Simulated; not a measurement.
# Se3S2: a trial structure relaxed, part 2 of 2

Where does Se3S2 go from the start given, anti-tetradymite type (R-3m, No. 166)?

DFT PBE, scalar-relativistic, plane waves, PAW.

**4. Full relaxation**

Contents of input.yaml:

```yaml
crystal:
  lattice:
    - [1.9532235853, 1.1276941628, 7.7571544472]
    - [-1.9532235853, 1.1276941628, 7.7571544472]
    - [0.0, -2.2553883256, 7.7571544472]
  atoms:
    - { symbol: Se, position: [0.0, 0.0, 0.0] }
    - { symbol: Se, position: [0.2004556599, 0.2004556599, 0.2004556599] }
    - { symbol: Se, position: [0.7995443401, 0.7995443401, 0.7995443401] }
    - { symbol: S, position: [0.3971564047, 0.3971564047, 0.3971564047] }
    - { symbol: S, position: [0.6028435953, 0.6028435953, 0.6028435953] }
basis:
  ecutwfc: 420
kpoints:
  mp_grid: { grid: [12, 12, 12] }
hamiltonian:
  xc: pbe
scf:
  occupations: { method: gaussian, width: 0.1 }
output:
  forces: true
  stress: true
  eigenvalues: true
relax:
  adjacent_minimum: "off"
  f_tol: 0.01
  max_steps: 80
  cell: { stress_tol: 0.05 }
```

Command:

```console
> dft run input.yaml --threads 1 --pin off --max-ram 2560MiB --backend cpu --events-out ev --progress --plain --runs-dir out
```

Standard output:

```text
Warning: RAYON_NUM_THREADS=1 ignored (pool sized by the plan → 1); use --threads N
basis.fft_grid_basis auto: the FFT boxes are laid along the combinations [[1, 0, -1], [0, 1, -1], [0, 0, 1]] of the cell's own vectors, 3.906, 3.906 and 8.078 Å long. The dense box has 27×27×54 points. Along the cell's own vectors, as sized, it would have 54×54×54, 4.00 times as many. Of the 12 symmetry operations that the crystal satisfies within crystal.symmetry.tolerance (time reversal apart; of a slab, those that keep its plane) the dense box along the cell's own vectors carries 12, and the one as laid loses 8 of those. basis.fft_grid_basis: typed keeps the cell's own vectors: state it where this run's energies or levels are differenced outside the engine with another run's, or held beside a run that keeps those vectors.
Engine: dft, aarch64-unknown-linux-gnu
Pseudopotentials: kind: paw
Pseudopotential: Se, paw, valence charge 16, recommended cutoff 420 eV (normal), Se.paw
Pseudopotential: S, paw, valence charge 6, recommended cutoff 420 eV (normal), S.paw
Functional definition: PBE
  parameter kappa = 0.804
  parameter beta = 0.06672455060314922
  exchange = pbe_x(kappa = kappa, mu = beta*pi^2/3)
  correlation = pbe_c(beta = beta)
Crystal: 5 atoms, lattice volume = 102.517 Å³
Basis set: ecut = 420 eV, 2017 PW (Γ), FFT grids on a1−a3, a2−a3, a3, exchange–correlation on 54×54×108 points (8 copies of the dense FFT grid, shifted against one another)
Bands: 36, of which v1, the nominal top of the filled ones, is band 30 counted from 1 (29 counted from 0)
Symmetry: 12 space group operations
Space group: R-3m (ITA 166), of the structure as read, at distance tolerance 4.7e-5 Å
k-points: 189 of 1728
Non-local potential: Se, projectors of the file, l = 0: 2, l = 1: 2, l = 2: 3, l = 3: 1
Non-local potential: S, projectors of the file, l = 0: 2, l = 1: 2, l = 2: 2
PAW form: soft (Blöchl's): semilocal exchange-correlation on the pseudo side does not see the compensation charge
PAW one-centre angular grid: Se, 590 points (default); XC on 64 Gauss nodes
PAW one-centre angular grid: S, 110 points (default); XC on 64 Gauss nodes
Initial density: superposition of atomic densities (neutral atoms: chi_scale 0, normalization atom), corrected by the library's trained network
Initial wavefunctions: pseudopotential atomic-orbital guess
Functional: x = pbe(κ = 0.804, μ = 0.2195149727645171), c = pbe(β = 0.06672455060314922)
SCF iter   1: F=—  HF=-18209.692146 eV  |F-HF|=—  |Δ(HF+E_count)|=         —  Δρ=1.85e-3  dr2=5.33e-3  ethr=1.77e-3  ⟨swp⟩=6.8  Hψ=26299  notcnv=0
preconditioner: auto → Kerker (q_TF=auto, 2.495 Å⁻¹)  [metal: Δε(μ)=0.005 eV  Ē_g=8.943 eV  σ=0.100 eV  W_gap=0.03  n_scr=30 (ndim 8)  ℏωp=20.1 eV  f_vac=0.005  D(μ)=2.77/eV (n_scr^D=22)]
SCF iter   2: F=—  HF=-18209.690501 eV  |F-HF|=—  |Δ(HF+E_count)|=   1.64e-3  Δρ=1.19e-3  dr2=2.59e-3  ethr=8.89e-6  ⟨swp⟩=2.1  Hψ=9820  notcnv=0
SCF iter   3: F=—  HF=-18209.690706 eV  |F-HF|=—  |Δ(HF+E_count)|=   2.05e-4  Δρ=2.64e-4  dr2=1.26e-4  ethr=4.31e-6  ⟨swp⟩=2.2  Hψ=11930  notcnv=0
SCF iter   4: F=—  HF=-18209.690573 eV  |F-HF|=—  |Δ(HF+E_count)|=   1.33e-4  Δρ=2.01e-4  dr2=4.69e-5  ethr=2.10e-7  ⟨swp⟩=2.0  Hψ=12348  notcnv=0
SCF iter   5: F=—  HF=-18209.690576 eV  |F-HF|=—  |Δ(HF+E_count)|=   3.11e-6  Δρ=5.35e-5  dr2=7.81e-6  ethr=7.82e-8  ⟨swp⟩=2.0  Hψ=12348  notcnv=0
SCF iter   6: F=—  HF=-18209.690575 eV  |F-HF|=—  |Δ(HF+E_count)|=   1.04e-6  Δρ=2.42e-5  dr2=8.49e-7  ethr=1.30e-8  ⟨swp⟩=2.0  Hψ=11398  notcnv=0
SCF iter   7: F=—  HF=-18209.690575 eV  |F-HF|=—  |Δ(HF+E_count)|=   1.30e-7  Δρ=1.51e-5  dr2=4.03e-7  ethr=1.41e-9  ⟨swp⟩=2.0  Hψ=12348  notcnv=0
SCF iter   8: F=-18209.690575 eV  HF=-18209.690575 eV  |F-HF|=9.78e-9  |Δ(HF+E_count)|=   1.25e-7  Δρ=4.21e-6  dr2=4.30e-8  ethr=1.67e-10  ⟨swp⟩=5.3  Hψ=29959  notcnv=0
SCF 1 converged in 8 iterations: F = -18209.690575 eV  dr2 = 4.30e-8
relax step   1: F+E_penalty+E_count = -18209.69057533 eV  Δ(F+E_penalty+E_count) = +0.000e0 eV  max|allowed force component| = 5.547e-2 eV/Å  Δτ_max = 0.0000 Å  P = -0.013 GPa  Ω = 102.517 Å³  (8 SCF iters, dr2 threshold 1.00e-7 eV, accepted)
Crystal: 5 atoms, lattice volume = 102.496 Å³
Basis set: ecut = 420 eV, 2029 PW (Γ), FFT grids on a1−a3, a2−a3, a3, exchange–correlation on 54×54×108 points (8 copies of the dense FFT grid, shifted against one another)
Initial density: handed on by an earlier stage of this run
Initial wavefunctions: those handed on with the density
iter 1 solved again at ethr=1.92e-6 eV; its pass at ethr=3.10e-3 eV (dr2=1.15e-3 eV) is discarded
SCF iter   1: F=—  HF=-18209.692552 eV  |F-HF|=—  |Δ(HF+E_count)|=         —  Δρ=7.68e-4  dr2=1.20e-3  ethr=1.92e-6  ⟨swp⟩=2.0  Hψ=31084  notcnv=0
preconditioner: auto → Kerker (q_TF=auto, 2.495 Å⁻¹)  [metal: Δε(μ)=0.006 eV  Ē_g=8.946 eV  σ=0.100 eV  W_gap=0.03  n_scr=30 (ndim 8)  ℏωp=20.1 eV  f_vac=0.003  D(μ)=2.71/eV (n_scr^D=22)]
SCF iter   2: F=—  HF=-18209.692407 eV  |F-HF|=—  |Δ(HF+E_count)|=   1.45e-4  Δρ=4.65e-4  dr2=5.03e-4  ethr=1.92e-6  ⟨swp⟩=1.0  Hψ=6804  notcnv=0
SCF iter   3: F=—  HF=-18209.692312 eV  |F-HF|=—  |Δ(HF+E_count)|=   9.49e-5  Δρ=7.62e-5  dr2=1.50e-5  ethr=8.39e-7  ⟨swp⟩=2.0  Hψ=7438  notcnv=0
SCF iter   4: F=—  HF=-18209.692305 eV  |F-HF|=—  |Δ(HF+E_count)|=   7.70e-6  Δρ=3.52e-5  dr2=3.33e-6  ethr=2.50e-8  ⟨swp⟩=2.0  Hψ=12455  notcnv=0
SCF iter   5: F=—  HF=-18209.692304 eV  |F-HF|=—  |Δ(HF+E_count)|=   6.19e-7  Δρ=1.23e-5  dr2=5.73e-7  ethr=5.54e-9  ⟨swp⟩=3.0  Hψ=12512  notcnv=0
SCF iter   6: F=-18209.692304 eV  HF=-18209.692304 eV  |F-HF|=2.05e-8  |Δ(HF+E_count)|=   4.18e-8  Δρ=4.47e-6  dr2=6.17e-8  ethr=3.20e-10  ⟨swp⟩=4.6  Hψ=25988  notcnv=0
SCF 2 converged in 6 iterations: F = -18209.692304 eV  dr2 = 6.17e-8
relax step   2: F+E_penalty+E_count = -18209.69230398 eV  Δ(F+E_penalty+E_count) = -1.729e-3 eV  max|allowed force component| = 1.774e-2 eV/Å  Δτ_max = 0.0082 Å  P = +0.028 GPa  Ω = 102.496 Å³  energy of the carried Pulay correction = +1.261e-6 eV  (6 SCF iters, dr2 threshold 1.92e-7 eV, accepted)
Crystal: 5 atoms, lattice volume = 102.480 Å³
Basis set: ecut = 420 eV, 2035 PW (Γ), FFT grids on a1−a3, a2−a3, a3, exchange–correlation on 54×54×108 points (8 copies of the dense FFT grid, shifted against one another)
iter 1 solved again at ethr=2.90e-6 eV; its pass at ethr=3.10e-3 eV (dr2=1.74e-3 eV) is discarded
SCF iter   1: F=—  HF=-18209.693062 eV  |F-HF|=—  |Δ(HF+E_count)|=         —  Δρ=1.27e-3  dr2=1.89e-3  ethr=2.90e-6  ⟨swp⟩=2.0  Hψ=37388  notcnv=0
preconditioner: auto → Kerker (q_TF=auto, 2.495 Å⁻¹)  [metal: Δε(μ)=0.014 eV  Ē_g=8.944 eV  σ=0.100 eV  W_gap=0.08  n_scr=30 (ndim 8)  ℏωp=20.1 eV  f_vac=0.003  D(μ)=2.55/eV (n_scr^D=16)]
SCF iter   2: F=—  HF=-18209.692785 eV  |F-HF|=—  |Δ(HF+E_count)|=   2.77e-4  Δρ=7.51e-4  dr2=7.32e-4  ethr=2.90e-6  ⟨swp⟩=1.0  Hψ=6804  notcnv=0
SCF iter   3: F=—  HF=-18209.692633 eV  |F-HF|=—  |Δ(HF+E_count)|=   1.52e-4  Δρ=1.03e-4  dr2=1.37e-5  ethr=1.22e-6  ⟨swp⟩=2.2  Hψ=8448  notcnv=0
SCF iter   4: F=—  HF=-18209.692685 eV  |F-HF|=—  |Δ(HF+E_count)|=   5.16e-5  Δρ=5.18e-5  dr2=2.09e-6  ethr=2.29e-8  ⟨swp⟩=2.0  Hψ=12516  notcnv=0
SCF iter   5: F=—  HF=-18209.692684 eV  |F-HF|=—  |Δ(HF+E_count)|=   9.34e-8  Δρ=9.86e-6  dr2=1.79e-7  ethr=3.48e-9  ⟨swp⟩=2.0  Hψ=12345  notcnv=0
SCF iter   6: F=-18209.692685 eV  HF=-18209.692685 eV  |F-HF|=5.45e-9  |Δ(HF+E_count)|=   6.49e-8  Δρ=3.31e-6  dr2=1.71e-8  ethr=1.18e-10  ⟨swp⟩=4.7  Hψ=27521  notcnv=0
SCF 3 converged in 6 iterations: F = -18209.692685 eV  dr2 = 1.71e-8
relax step   3: F+E_penalty+E_count = -18209.69268454 eV  Δ(F+E_penalty+E_count) = -3.806e-4 eV  max|allowed force component| = 3.128e-2 eV/Å  Δτ_max = 0.0140 Å  P = -0.020 GPa  Ω = 102.480 Å³  energy of the carried Pulay correction = +2.164e-6 eV  (6 SCF iters, dr2 threshold 7.10e-8 eV, accepted)
Crystal: 5 atoms, lattice volume = 102.483 Å³
Basis set: ecut = 420 eV, 2023 PW (Γ), FFT grids on a1−a3, a2−a3, a3, exchange–correlation on 54×54×108 points (8 copies of the dense FFT grid, shifted against one another)
iter 1 solved again at ethr=7.20e-7 eV; its pass at ethr=3.10e-3 eV (dr2=4.32e-4 eV) is discarded
SCF iter   1: F=—  HF=-18209.693361 eV  |F-HF|=—  |Δ(HF+E_count)|=         —  Δρ=6.03e-4  dr2=4.83e-4  ethr=7.20e-7  ⟨swp⟩=3.0  Hψ=35256  notcnv=0
preconditioner: auto → Kerker (q_TF=auto, 2.495 Å⁻¹)  [metal: Δε(μ)=0.008 eV  Ē_g=8.943 eV  σ=0.100 eV  W_gap=0.05  n_scr=30 (ndim 8)  ℏωp=20.1 eV  f_vac=0.002  D(μ)=2.60/eV (n_scr^D=16)]
SCF iter   2: F=—  HF=-18209.693298 eV  |F-HF|=—  |Δ(HF+E_count)|=   6.28e-5  Δρ=3.55e-4  dr2=1.88e-4  ethr=7.20e-7  ⟨swp⟩=1.0  Hψ=6804  notcnv=0
SCF iter   3: F=—  HF=-18209.693263 eV  |F-HF|=—  |Δ(HF+E_count)|=   3.50e-5  Δρ=5.15e-5  dr2=5.01e-6  ethr=3.13e-7  ⟨swp⟩=2.3  Hψ=9541  notcnv=0
SCF iter   4: F=—  HF=-18209.693277 eV  |F-HF|=—  |Δ(HF+E_count)|=   1.34e-5  Δρ=2.95e-5  dr2=9.05e-7  ethr=8.34e-9  ⟨swp⟩=2.0  Hψ=12264  notcnv=0
iter 5 did not close the SCF: its close was put off for the readings that it lacked (scf_convergence_deferred on its scf_iter line)
SCF iter   5: F=-18209.693277 eV  HF=-18209.693277 eV  |F-HF|=1.35e-8  |Δ(HF+E_count)|=   3.33e-8  Δρ=4.32e-6  dr2=5.17e-8  ethr=1.51e-9  ⟨swp⟩=2.1  Hψ=12389  notcnv=0
SCF iter   6: F=-18209.693277 eV  HF=-18209.693277 eV  |F-HF|=2.28e-9  |Δ(HF+E_count)|=   1.19e-8  Δρ=1.76e-6  dr2=8.76e-9  ethr=8.62e-11  ⟨swp⟩=3.0  Hψ=25008  notcnv=0
SCF 4 converged in 6 iterations: F = -18209.693277 eV  dr2 = 8.76e-9
relax step   4: F+E_penalty+E_count = -18209.69327655 eV  Δ(F+E_penalty+E_count) = -5.920e-4 eV  max|allowed force component| = 7.171e-3 eV/Å  Δτ_max = 0.0092 Å  P = +0.001 GPa  Ω = 102.483 Å³  energy of the carried Pulay correction = +2.021e-6 eV  (6 SCF iters, dr2 threshold 6.12e-8 eV, accepted)
Initial wavefunctions: pseudopotential atomic-orbital guess (no wavefunctions were taken with the density)
iter 1 solved again at ethr=3.23e-8 eV; its pass at ethr=3.10e-3 eV (dr2=1.94e-5 eV) is discarded
SCF iter   1: F=—  HF=-18209.692188 eV  |F-HF|=—  |Δ(HF+E_count)|=         —  Δρ=2.59e-4  dr2=1.49e-6  ethr=3.23e-8  ⟨swp⟩=3.0  Hψ=44305  notcnv=0
preconditioner: auto → Kerker (q_TF=auto, 2.495 Å⁻¹)  [metal: Δε(μ)=0.008 eV  Ē_g=8.943 eV  σ=0.100 eV  W_gap=0.05  n_scr=30 (ndim 8)  ℏωp=20.1 eV  f_vac=0.003  D(μ)=2.60/eV (n_scr^D=16)]
SCF iter   2: F=—  HF=-18209.693003 eV  |F-HF|=—  |Δ(HF+E_count)|=   8.15e-4  Δρ=1.31e-4  dr2=3.74e-7  ethr=2.48e-9  ⟨swp⟩=2.0  Hψ=9532  notcnv=0
SCF iter   3: F=—  HF=-18209.693276 eV  |F-HF|=—  |Δ(HF+E_count)|=   2.74e-4  Δρ=1.84e-6  dr2=8.68e-10  ethr=6.23e-10  ⟨swp⟩=2.0  Hψ=9284  notcnv=0
SCF iter   4: F=—  HF=-18209.693276 eV  |F-HF|=—  |Δ(HF+E_count)|=   4.37e-8  Δρ=4.43e-7  dr2=6.33e-10  ethr=1.45e-12  ⟨swp⟩=2.0  Hψ=12534  notcnv=0
SCF iter   5: F=—  HF=-18209.693276 eV  |F-HF|=—  |Δ(HF+E_count)|=  4.11e-10  Δρ=2.64e-7  dr2=3.13e-10  ethr=1.06e-12  ⟨swp⟩=1.0  Hψ=6804  notcnv=0
iter 6 did not close the SCF: its close was put off for the readings that it lacked (scf_convergence_deferred on its scf_iter line)
SCF iter   6: F=-18209.693276 eV  HF=-18209.693276 eV  |F-HF|=7.28e-12  |Δ(HF+E_count)|=  7.28e-11  Δρ=6.09e-8  dr2=8.63e-12  ethr=1.00e-12  ⟨swp⟩=2.4  Hψ=8851  notcnv=0
SCF iter   7: F=-18209.693276 eV  HF=-18209.693276 eV  |F-HF|=3.64e-12  |Δ(HF+E_count)|=  7.28e-12  Δρ=1.70e-8  dr2=5.11e-13  ethr=1.00e-12  ⟨swp⟩=2.1  Hψ=20103  notcnv=0
SCF 5 converged in 7 iterations: F = -18209.693276 eV  dr2 = 5.11e-13
relax step   5: F+E_penalty+E_count = -18209.69327645 eV  Δ(F+E_penalty+E_count) = +9.867e-8 eV  max|allowed force component| = 7.170e-3 eV/Å  Δτ_max = 0.0000 Å  P = +0.001 GPa  Ω = 102.483 Å³  stress off target by 6.97e-3 GPa  SCF on the basis re-selected at this cell (its energy is not comparable with the rows above)  (7 SCF iters)
basis re-selected at this cell: Δ(F+E_penalty+E_count) = +9.867e-8 eV, ΔP = -0.000 GPa vs the last step (what re-selecting the basis moved, of the pressure what is left beyond the Pulay correction that the steps carried, after the strain that the cell walked since its last selection, with what the two solves' SCF thresholds leave and, on support functions, any second-order correction that the steps lacked; it is no measure of the basis error at this ecutwfc). This SCF's stress stands 6.97e-3 GPa from its target on what of the cell is left free (relax.cell.stress_tol is 5.00e-2 GPa) and its largest allowed force component is 7.17e-3 eV/Å (relax.f_tol is 1.00e-2 eV/Å): within both
SCF converged after 7 iterations
Free energy (F): -18209.693276 eV
Harris-Foulkes:  -18209.693276 eV  (|F-HF|=3.64e-12)
Internal energy: -18209.680263 eV  (E = F + TS)
E sigma→0 (E₀):  -18209.686769 eV
Entropy (-TS):   -0.013014 eV (-2.603 meV/atom)
Fermi energy:    9.311771 eV
--- Per-component energies (eV) ---
  E_band       = -1108.800641
  E_kinetic    = 557.248465
  E_local      = -7386.625469  (includes V_loc(G=0)·N_el)
  E_nonlocal   = -1722.234842
  E_hartree    = 3633.475737
  E_xc         = -502.474265
  E_vxc        = -463.737984  (∫ρ·V_xc dr)
  E_paw        = -6937.721082  (= ΣΔE_a)
  E_vpaw       = 639.599494  (= ΣTr[D̂ρ^β])
  E_aug_tail   = -0.001752  (compensation charges beyond the density's cutoff)
  E_ewald      = -5851.347055
  E_smearing   = -0.013014  (= −TS)
  E_closure    = -0.000000  (closes the sum)
  Σ components = -18209.693276   (vs F -18209.693276, Δ=0.00e0)
--- Forces (eV/Å), atoms counted from 1 ---
  atom   1  Se     0.00000000     0.00000000     0.00000000
  atom   2  Se    -0.00000000    -0.00000000     0.00121503
  atom   3  Se     0.00000000     0.00000000    -0.00121503
  atom   4  S     -0.00000000    -0.00000000    -0.00717031
  atom   5  S      0.00000000     0.00000000     0.00717031
  max |Σ_I F_I| component: 1.05e-30 eV/Å
--- Stress (GPa, compression-positive) ---
        0.005256       0.000000       0.000000
        0.000000       0.005256       0.000000
        0.000000       0.000000      -0.006971
  P = ⅓ Tr σ = 0.0012 GPa (0.012 kbar)
--- Band table (eV; the first three rows and the last of 189) ---
  k-point 0: bands = ["-39.6305", "-39.6305", "-39.6010", "-39.6010", "-39.5938", "-39.4574", "-39.4574", "-39.4531", "-39.4531", "-39.4434", "-39.4419", "-39.4419", "-39.4348", "-39.4286", "-39.4286", "-7.0580", "-5.5061", "-4.8495", "-1.2023", "-0.9952", "5.6466", "5.6466", "5.8251", "5.8251", "6.1967", "6.4466", "7.2691", "7.2691", "7.6701", "7.7858", "7.7858", "7.8300", "10.4718", "10.7737", "10.7737", "15.3965"]
  k-point 1: bands = ["-39.6305", "-39.6304", "-39.6010", "-39.6010", "-39.5938", "-39.4574", "-39.4571", "-39.4530", "-39.4529", "-39.4435", "-39.4420", "-39.4417", "-39.4349", "-39.4290", "-39.4286", "-6.9871", "-5.4676", "-4.7872", "-1.3403", "-1.0584", "5.1064", "5.2852", "5.6260", "6.0971", "6.1979", "6.6008", "6.6535", "6.8954", "7.0062", "8.4911", "8.5446", "9.1738", "10.2200", "10.5395", "10.6153", "14.6581"]
  k-point 2: bands = ["-39.6305", "-39.6304", "-39.6011", "-39.6010", "-39.5937", "-39.4575", "-39.4563", "-39.4526", "-39.4522", "-39.4438", "-39.4425", "-39.4412", "-39.4352", "-39.4301", "-39.4286", "-6.7758", "-5.3568", "-4.6046", "-1.7380", "-1.2507", "4.6383", "4.8010", "4.8960", "5.2966", "5.9433", "6.1408", "6.6294", "7.0985", "7.9846", "9.4311", "9.4523", "9.5331", "10.1417", "10.2160", "10.6336", "13.8175"]
  k-point 188: bands = ["-39.6305", "-39.6305", "-39.6010", "-39.6010", "-39.5938", "-39.4574", "-39.4574", "-39.4531", "-39.4531", "-39.4434", "-39.4419", "-39.4419", "-39.4348", "-39.4286", "-39.4286", "-6.5888", "-6.5845", "-3.1805", "-3.0816", "-0.1478", "5.6031", "5.6031", "6.1326", "6.2772", "6.2772", "6.2838", "6.2838", "6.5945", "6.9204", "9.3052", "9.4221", "9.4221", "9.4236", "9.4393", "9.4393", "14.9307"]
--- Relaxed structure (4 steps of the walk, 4 accepted, 1 SCFs on fresh bases) ---
  F+E_penalty+E_count = -18209.69327645 eV   max|allowed force component| = 7.170e-3 eV/Å   (the final SCF, on the basis selected at the relaxed cell)
  cell:  # Å, volume = 102.4826 Å³
    - [1.9661572354148438, 1.1351614091358904, 7.652844174274618]
    - [-1.9661572354148438, 1.1351614091358904, 7.652844174274618]
    - [3.278354923506497e-32, -2.2703228182717807, 7.652844174274618]
  atoms:
    - { symbol: Se, position: [7.454294775162824e-21, 7.454294775162718e-21, 7.454294775162754e-21] }
    - { symbol: Se, position: [0.19999749889741578, 0.19999749889741578, 0.19999749889741578] }
    - { symbol: Se, position: [0.8000025011025843, 0.8000025011025843, 0.8000025011025843] }
    - { symbol: S, position: [0.39677568044524153, 0.39677568044524153, 0.39677568044524153] }
    - { symbol: S, position: [0.6032243195547584, 0.6032243195547584, 0.6032243195547584] }
```

It took 2.6 min on 1 thread of Arm Neoverse V2, shared host; peak memory 0.72 GiB.

The steps of the relaxation:

| step | energy from step 1 (eV/cell) | largest force component (eV/Å) | pressure (GPa) | volume (Å³) |
| --- | --- | --- | --- | --- |
| 1 | 0.0000 | 0.0555 | -0.01 | 102.52 |
| 2 | -0.0017 | 0.0177 | 0.03 | 102.50 |
| 3 | -0.0021 | 0.0313 | -0.02 | 102.48 |
| 4 | -0.0027 | 0.0072 | 0.00 | 102.48 |
| 5 | -0.0027 | 0.0072 | 0.00 | 102.48 |

Step 1 is the start. Step 5 repeats the geometry before it on a plane-wave basis chosen anew for that cell, so its energy need not be comparable with the rows above.

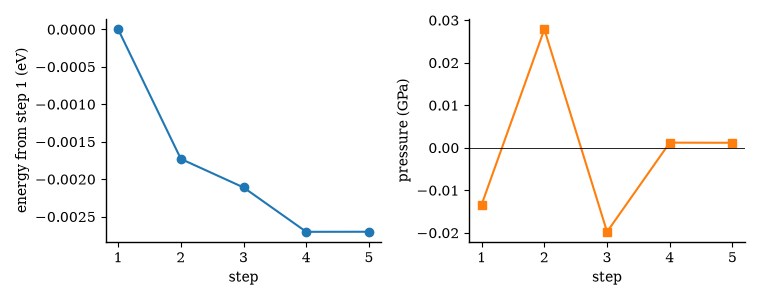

Energy and pressure along the relaxation.

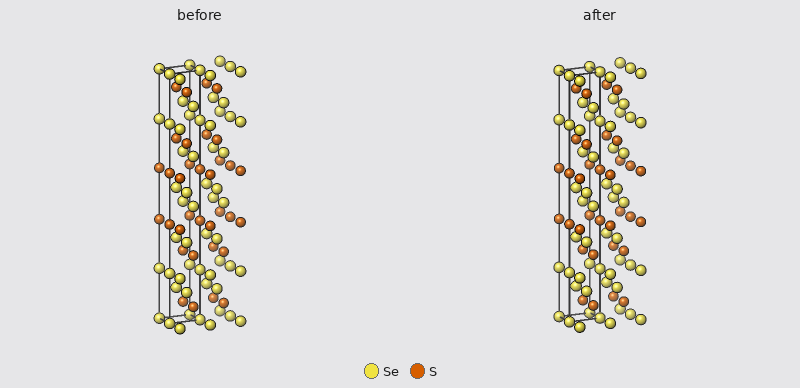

Before and after, at one scale.

Lengths and angles in the start's conventional setting:

|  | before | after | change |
| --- | --- | --- | --- |
| a (Å) | 3.906 | 3.932 | +0.7 % |
| b (Å) | 3.906 | 3.932 | +0.7 % |
| c (Å) | 23.271 | 22.959 | -1.3 % |
| volume (Å³/atom) | 20.50 | 20.50 | 0.0 % |
| shortest distance (Å) | 2.701 | 2.697 | -0.1 % |
| space group (0.01 Å) | R-3m | R-3m | same |

The run keeps the 12 symmetry operations of the start, so it could not have lowered the symmetry.

**5. Changing settings: xc rpbe, occupations.method methfessel_paxton, ecutwfc left out**

Contents of input.yaml:

```yaml
crystal:
  lattice:
    - [1.9661572354, 1.1351614091, 7.6528441743]
    - [-1.9661572354, 1.1351614091, 7.6528441743]
    - [0.0, -2.2703228183, 7.6528441743]
  atoms:
    - { symbol: Se, position: [0.0, 0.0, 0.0] }
    - { symbol: Se, position: [0.1999974989, 0.1999974989, 0.1999974989] }
    - { symbol: Se, position: [0.8000025011, 0.8000025011, 0.8000025011] }
    - { symbol: S, position: [0.3967756804, 0.3967756804, 0.3967756804] }
    - { symbol: S, position: [0.6032243196, 0.6032243196, 0.6032243196] }
kpoints:
  mp_grid: { grid: [12, 12, 12] }
hamiltonian:
  xc: rpbe
scf:
  occupations: { method: methfessel_paxton, width: 0.1 }
output:
  forces: true
  eigenvalues: true
  stress: true
```

Command:

```console
> dft run input.yaml --threads 1 --pin off --max-ram 2560MiB --backend cpu --events-out ev --progress --plain --runs-dir out
```

Standard output, cut to the lines that bear on the results:

```text
Warning: RAYON_NUM_THREADS=1 ignored (pool sized by the plan → 1); use --threads N
[...]
Pseudopotentials: kind: paw
Pseudopotential: Se, paw, valence charge 16, recommended cutoff 420 eV (normal), Se.paw
Pseudopotential: S, paw, valence charge 6, recommended cutoff 420 eV (normal), S.paw
Functional definition: RPBE
[...]
Crystal: 5 atoms, lattice volume = 102.483 Å³
[...]
  atom   2  Se     0.00000000     0.00000000    -0.00731066
  atom   3  Se     0.00000000    -0.00000000     0.00731066
  atom   4  S      0.00000000     0.00000000    -0.00850610
  atom   5  S      0.00000000    -0.00000000     0.00850610
[...]
--- Stress (GPa, compression-positive) ---
        1.893512       0.000000       0.000000
        0.000000       1.893512       0.000000
        0.000000       0.000000       1.836484
  P = ⅓ Tr σ = 1.8745 GPa (18.745 kbar)
--- Band table (eV; the first three rows and the last of 189) ---
[...]
```

It took 31 s on 1 thread of Arm Neoverse V2, shared host; peak memory 0.68 GiB.

```tsv
run	ending	energy change	pressure (GPa)	gap (eV)	force (eV/Å)	cycles	time
step 4	converged	-	0.0	0.00	0.01	-	2.6 min
variant	converged	not comparable	1.9	0.00	0.01	8	31 s
```

After a change of functional the difference of the totals has no physical meaning; the pressure goes from 0.0 to 1.9 GPa. The smearing changed too.

**6. Results**

The summary covers parts 1 to 2. Changes of volume or cell count from the first structure of part 1.

Formation energies count from the elements, computed with the same settings in runs not shown here.

| quantity | value |
| --- | --- |
| cell (conventional) | a = 3.932 Å, b = 3.932 Å, c = 22.959 Å, α = 90.00°, β = 90.00°, γ = 120.00° |
| space group | R-3m (No. 166) |
| volume | 20.50 Å³/atom |
| gap on the mesh | none (metal) |
| formation energy from the elements | +0.334 eV/atom |

**Reading.** The space group stayed R-3m, and from the first guess the volume went from 24.44 to 20.50 Å³/atom. The formation energy of +0.33 eV/atom is positive, so the elements lie lower than this structure; another structure of the compound can lie lower. The final runs have no spin polarisation, so no magnetic state was tried and one may lie lower.
